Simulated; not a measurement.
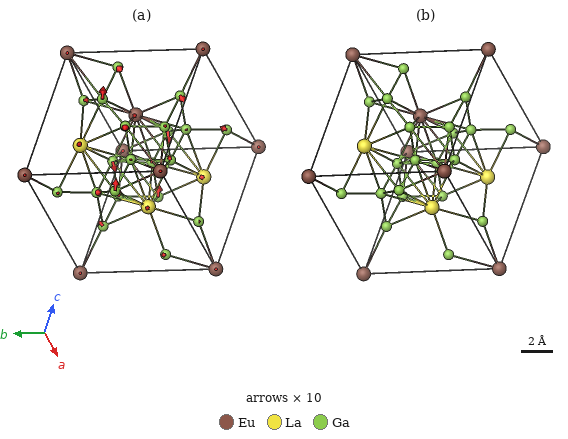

The structure of a crystal of La₃Eu₂Ga₂₀ (a generated structure, set up in P1) before (left) and after (right) a relaxation, at one scale. The red arrows give the displacements (the part carried along by the change of the cell is left out), 10 times their true length.

The picture is a ball-and-stick view of the cell of the calculation, seen from a free direction.

Method: DFT PBE, scalar-relativistic, plane waves, PAW.

Input
```yaml
crystal:
  lattice:
    - [2.2556293496, 6.7668880487, -5.1542271053]
    - [-6.7668880487, 2.2556293496, 5.1542271053]
    - [6.7668880487, -2.2556293496, 5.1542271053]
  atoms:
    - { symbol: Eu, position: [1.0007235508, 0.0020628124, 0.0009040144], spin: 6.0 }
    - { symbol: La, position: [0.1972766749, 0.7959963843, 0.3947990227] }
    - { symbol: La, position: [0.5982715831, 0.398140297, 0.2011496507] }
    - { symbol: Eu, position: [0.3969257242, 0.5968226791, 0.799533132], spin: 6.0 }
    - { symbol: La, position: [0.8009542773, 0.1984289574, 0.6019551014] }
    - { symbol: Ga, position: [0.3001089481, 0.450938272, 0.350804657] }
    - { symbol: Ga, position: [0.5001207367, 0.2522328535, 0.751501889] }
    - { symbol: Ga, position: [0.8978572498, 0.8492614198, 0.542551715] }
    - { symbol: Ga, position: [0.6996369593, 0.052217057, 0.1497920763] }
    - { symbol: Ga, position: [0.1051938521, 0.6581990901, 0.9580004043] }
    - { symbol: Ga, position: [0.0995632633, 0.1512899105, 0.4471665828] }
    - { symbol: Ga, position: [0.2981654202, 0.9540065693, 0.8478051347] }
    - { symbol: Ga, position: [0.6996400903, 0.548919901, 0.6466881934] }
    - { symbol: Ga, position: [0.5051874027, 0.7567121708, 0.2539080934] }
    - { symbol: Ga, position: [0.8986786887, 0.3454436098, 0.0486697409] }
    - { symbol: Ga, position: [0.3972953405, 0.9791374591, 0.1784853941] }
    - { symbol: Ga, position: [0.5961240995, 0.7801702732, 0.5839733163] }
    - { symbol: Ga, position: [0.0060248897, 0.3829868367, 0.385651976] }
    - { symbol: Ga, position: [0.796240268, 0.5793446308, 0.9847315853] }
    - { symbol: Ga, position: [0.2020418365, 0.1838554639, 0.7839862751] }
    - { symbol: Ga, position: [0.3994667804, 0.2202158817, 0.417695143] }
    - { symbol: Ga, position: [0.597725951, 0.0150882659, 0.8179489019] }
    - { symbol: Ga, position: [-0.002178148, 0.6186688533, 0.6091139111] }
    - { symbol: Ga, position: [0.8014982061, 0.8196938424, 0.2180704914] }
    - { symbol: Ga, position: [0.203967084, 0.4226729213, 0.0137200908] }
basis:
  ecutwfc: 420
kpoints:
  mp_grid: { grid: [4, 4, 4] }
hamiltonian:
  xc: pbe
scf:
  occupations: { method: gaussian, width: 0.05 }
  lower_state_search: "off"
output:
  forces: true
  stress: true
  eigenvalues: true
  populations: true
  hubbard: { sites: [{ species: Eu, l: f }] }
  write_density: true
  write_potential: true
  elf: true
  volumetric_format: npy
magnetization:
  spin_polarized: true
relax:
  adjacent_minimum: "off"
  f_tol: 0.03
  max_steps: 45
  cell: { stress_tol: 0.2 }
checkpoint:
  read: start.run
  write: ck
  compress: false
  write_wavefunctions: false
  write_every: 100000
```

Launched with:
```bash
dft run input.yaml --threads 8 --pin off --max-ram 14336MiB --backend cpu --events-out ev --progress --plain --runs-dir out
```

**Summarise the run.**

The run was cut off at its time limit before the relaxation converged, so the last structure is only a point on the way. The largest move relative to the cell is that of Ga23, 0.10 Å roughly along [1 1 3]. By element the largest moves are Ga 0.10 Å, La 0.04 Å, Eu 0.03 Å. The volume changes by +0.2 %, with a 8.800 → 8.807 Å (+0.1 %), b = c 8.800 → 8.804 Å (0.0 %), α 108.3° → 109.5°, β 110.1° → 109.4°, γ 110.1° → 109.4°. Near-neighbour distances that change, for instance: La2–Ga20 3.981 → 3.826 Å, Eu1–Ga23 3.981 → 3.832 Å, Ga10–Ga23 2.748 → 2.614 Å, La5–Ga19 3.961 → 3.828 Å. After 2 geometry steps the energy has fallen by 0.192 eV per cell of the calculation. Largest force component: 0.77 eV/Å at the start, 0.023 eV/Å at the end. Pressure: 0.10 GPa at the start and 0.06 GPa at the end.

Limits of the set-up: 4f states are treated without a Hubbard U.

The PBE cell relaxation behind this (25 atoms in its input) was stopped at its time limit after 24 min of wall time on 8 threads of Arm Neoverse V1, with a peak memory of 7.7 GiB. The host was shared with other jobs. The program was a development build.
